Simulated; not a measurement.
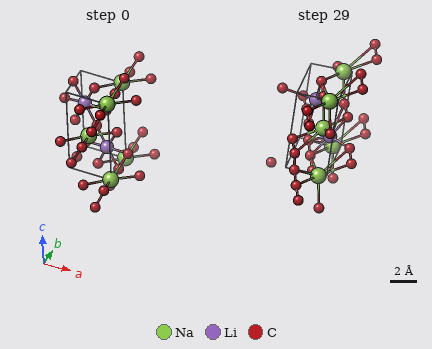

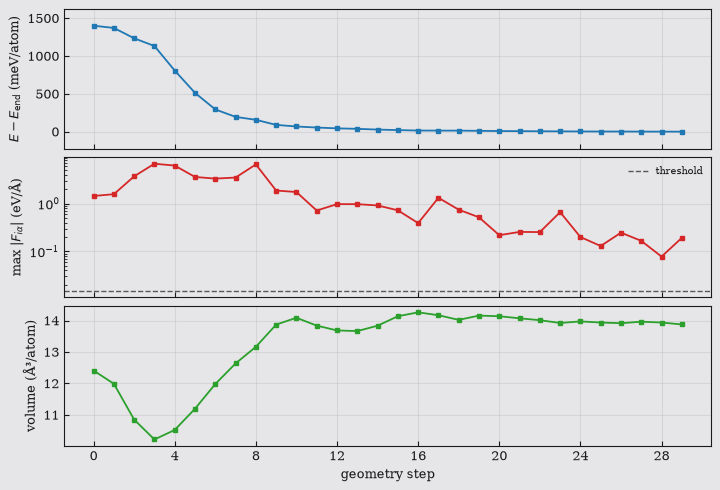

First and last geometry of a relaxation of crystalline NaLiC3 (a generated structure, set up in P1) (coarse preliminary run), with the history of the run. A ball-and-stick model of the cell of the calculation, seen slightly off an axis.

Theory: DFT PBE, scalar-relativistic, plane waves, PAW.

The input:
```yaml
crystal:
  lattice:
    - [-1.9438055308, 3.3612539768, -0.0175880833]
    - [1.878633219, -1.1325847249, -4.7550168272]
    - [-5.7975332319, -3.3416914094, -0.0773740903]
  atoms:
    - { symbol: Na, position: [0.4937837764, 0.0197006046, 0.49923514] }
    - { symbol: Na, position: [-0.0188619795, 1.0062763825, 1.0023263317] }
    - { symbol: Li, position: [0.2556008228, 0.4970990638, 0.7611630201] }
    - { symbol: Li, position: [0.7460317531, 0.4778753338, 0.2586874611] }
    - { symbol: C, position: [0.5056920524, 0.4925690891, -0.0016681266] }
    - { symbol: C, position: [0.0033186998, 0.4904147394, 0.4935188958] }
    - { symbol: C, position: [0.7647082831, 0.5071199816, 0.7420753415] }
    - { symbol: C, position: [0.2450782795, 0.4893567644, 0.2503574475] }
    - { symbol: C, position: [-0.0035914404, 0.5016429167, 1.0015127429] }
    - { symbol: C, position: [0.5082397528, 0.5179451242, 0.492791746] }
basis:
  ecutwfc: 420
kpoints:
  mp_grid: { grid: [6, 6, 4] }
hamiltonian:
  xc: pbe
scf:
  occupations: { method: gaussian, width: 0.1 }
output:
  forces: true
  stress: true
  eigenvalues: true
relax:
  adjacent_minimum: "off"
  f_tol: 0.015
  max_steps: 120
  cell: { stress_tol: 0.15 }
```

Launched with:
```bash
dft run input.yaml --threads 1 --pin off --max-ram 2048MiB --backend cpu --events-out ev --progress --plain --runs-dir out
```

What do the curves and the structures tell?

Answer. The run was cut off at its time limit before the relaxation converged, so the last structure is only a point on the way. C9 moves most relative to the cell: 1.82 Å roughly along [−3 −2 −1]. Largest moves by element: C 1.82 Å, Na 1.19 Å, Li 0.54 Å. Cell: a 3.883 → 4.076 Å (+5.0 %), b 5.237 → 6.037 Å (+15.3 %), c 6.692 → 6.638 Å (−0.8 %), α 101.1° → 95.4°, β 89.9° → 74.5°, γ 111.3° → 118.1°. Volume +11.8 %. Among the contacts that change: C5–C9 1.995 → 3.646 Å, C8–C9 1.950 → 3.575 Å, Na1–C10 2.598 → 4.209 Å, C5–C7 1.987 → 3.495 Å. New near contacts form: C5–C8 (1.97 → 1.40 Å), C5–C9 (1.89 → 1.26 Å), C6–C10 (1.91 → 1.41 Å), C6–C7 (1.91 → 1.26 Å). Near contacts open: Li3–C7 (1.93 → 3.17 Å), Li4–C9 (1.98 → 2.97 Å), Na1–C7 (2.59 → 3.96 Å), Na2–C9 (2.66 → 3.89 Å). Bond angles that change, for instance: Li3–C10–Li4 169.5° → 86.7°, Na2–C5–Li4 90.1° → 143.9°, C5–Li4–C10 117.7° → 69.6°. The space group stays P1 (No. 1). Over 29 geometry steps the energy falls by 1401 meV per atom. Largest force component: 1.4 eV/Å at the start, 0.19 eV/Å at the end. Pressure: −3.87 GPa at the start and −0.04 GPa at the end.

Time and hardware: the PBE cell relaxation behind this (10 atoms in its input) was stopped at its time limit after 5.4 min of wall time on one thread of AMD EPYC 9R45 (Zen 5), with a peak memory of 0.6 GiB. The host was shared, so the time is rough. The program was a development build.
